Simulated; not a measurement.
# Two runs on C$_{4}$H$_{6}$F$_{2}$

System: C$_{4}$H$_{6}$F$_{2}$.
Method of run A: RKS SPW92/def2-TZVPP.

The geometry comes from this level: PBE0-D4/def2-TZVP. Text and figures count atoms from 1; the logs count them from 0 in places.

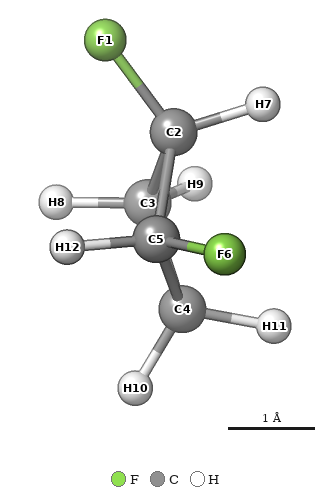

**Figure 1.** The structure (ball-and-stick view, seen at an oblique angle; atoms are numbered from 1 in the order of the input). Bond lengths as drawn: C–C 1.52 to 1.54 Å, C–F 1.37 Å and C–H 1.09 Å.

### Input, run A
```yaml
crystal:
  periodic: [false, false, false]
  atoms:
    - {symbol: F, position_ang: [-1.565696, 1.327919, 0.920961]}
    - {symbol: C, position_ang: [-0.357199, 0.779259, 0.582893]}
    - {symbol: C, position_ang: [-0.030528, 0.621740, -0.903833]}
    - {symbol: C, position_ang: [0.670039, -0.703792, -0.532324]}
    - {symbol: C, position_ang: [-0.197403, -0.722431, 0.728265]}
    - {symbol: F, position_ang: [0.360996, -1.195450, 1.885951]}
    - {symbol: H, position_ang: [0.430568, 1.308684, 1.127402]}
    - {symbol: H, position_ang: [-0.943061, 0.449456, -1.476563]}
    - {symbol: H, position_ang: [0.556956, 1.404367, -1.379547]}
    - {symbol: H, position_ang: [0.587062, -1.545093, -1.217358]}
    - {symbol: H, position_ang: [1.717408, -0.547200, -0.269812]}
    - {symbol: H, position_ang: [-1.152143, -1.232460, 0.567963]}
basis:
  gaussian: {orbitals: def2-TZVPP}
hamiltonian: {xc: lda}
output: {orbitals: {seedname: orbitals}}
```

Hardware: 4 CPU threads, shared host.

### Output (run A)
```
Functional definition: SPW92
  exchange = slater_x
  correlation = pw_c
1386 factors; their error is unknown
mean field evaluation 1: about -9596.0171 eV, gradient 7.5e1 eV
mean field evaluation 2: about -9571.9454 eV, gradient 1.2e2 eV
mean field evaluation 4: about -9608.7255 eV, gradient 1.3e1 eV
mean field evaluation 8: about -9608.9454 eV, gradient 2.3e-1 eV
mean field evaluation 16: about -9608.8974 eV, gradient 6.9e-4 eV
mean field -9608.89741888 eV, -353.1204669991 hartree, gradient 2.0e-5 eV, S^2 0.000000; 0 other end points of the search recorded, 0 dependent functions left out
reference -9608.89745199 eV, -353.1204682159 hartree; 24, 24 occupied and 246, 246 virtual orbitals, 1386 factors
Total energy: -9608.89745199 eV, -353.1204682159 hartree
```

For run B the input was changed thus:
```diff
-hamiltonian: {xc: lda}
+correlation: {method: ccsd_t}
```

Predict how the results change.

The total energies belong to different methods, so their difference says nothing on which is more stable or more accurate. The HOMO goes from −7.38 to −12.70 eV. The LUMO goes from 0.05 to 3.80 eV.

### Output (run B)
```
Functional definition: HF
  exchange = exact_x
  correlation = 0
1646 factors; integrals over basis functions are off by at most 9.2e-4 eV
mean field evaluation 1: about -9628.0109 eV, gradient 3.7e1 eV
mean field evaluation 2: about -9628.2844 eV, gradient 3.7e1 eV
mean field evaluation 4: about -9631.6031 eV, gradient 4.3e0 eV
mean field evaluation 8: about -9631.6583 eV, gradient 2.8e-1 eV
mean field evaluation 16: about -9628.0119 eV, gradient 3.7e1 eV
mean field -9631.65862422 eV, -353.9569258673 hartree, gradient 1.8e-6 eV, S^2 0.000000; 0 other end points of the search recorded, 0 dependent functions left out
6 core orbitals not correlated: weight in the atoms' cores, before any rotation towards them, 1.000 or more for the frozen orbitals, at most 0.000 for the correlated occupied ones
reference -9631.65862422 eV, -353.9569258673 hartree; 18, 18 occupied and 246, 246 virtual orbitals, 1646 factors
second order -31.62775226 eV of doubles, -0.00000000 eV of singles
cycle   1  -31.74961955 eV  change   -1.2e-1 eV  update   1.1e-1
cycle   2  -32.41230850 eV  change   -6.6e-1 eV  update   3.1e-2
cycle   3  -32.56321109 eV  change   -1.5e-1 eV  update   1.5e-2
cycle   4  -32.55201664 eV  change    1.1e-2 eV  update   2.9e-3
cycle   5  -32.55115950 eV  change    8.6e-4 eV  update   1.2e-3
cycle   6  -32.55207461 eV  change   -9.2e-4 eV  update   3.2e-4
cycle   7  -32.55200356 eV  change    7.1e-5 eV  update   1.3e-4
cycle   8  -32.55190597 eV  change    9.8e-5 eV  update   4.0e-5
cycle   9  -32.55190161 eV  change    4.4e-6 eV  update   1.6e-5
perturbative correction -1.19484375 eV, -0.0439096980 hartree
Total energy: -9665.40536958 eV, -355.1970958852 hartree
```

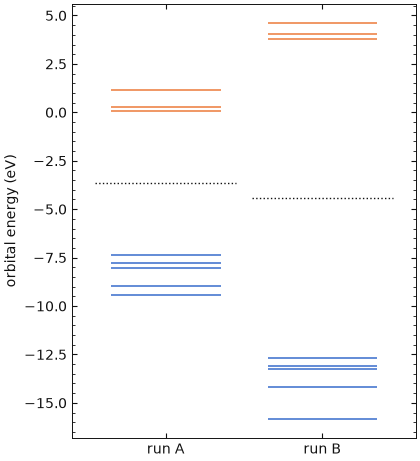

**Figure 2.** The five highest filled and three lowest empty orbital energies of the two runs; the dotted lines part filled from empty levels. The HOMO–LUMO gap is 7.43 eV in run A and 16.51 eV in run B.

### The two runs side by side

| quantity | run A | run B |
| --- | --- | --- |
| outcome | converged | converged |
| total energy (hartree) | −353.120468 | −355.197096 |
| HOMO (eV) | −7.38 | −12.70 |
| LUMO (eV) | 0.05 | 3.80 |
| basis functions | 270 | 270 |
| wall time (shared host) | 1.3 s | 2.8 min |
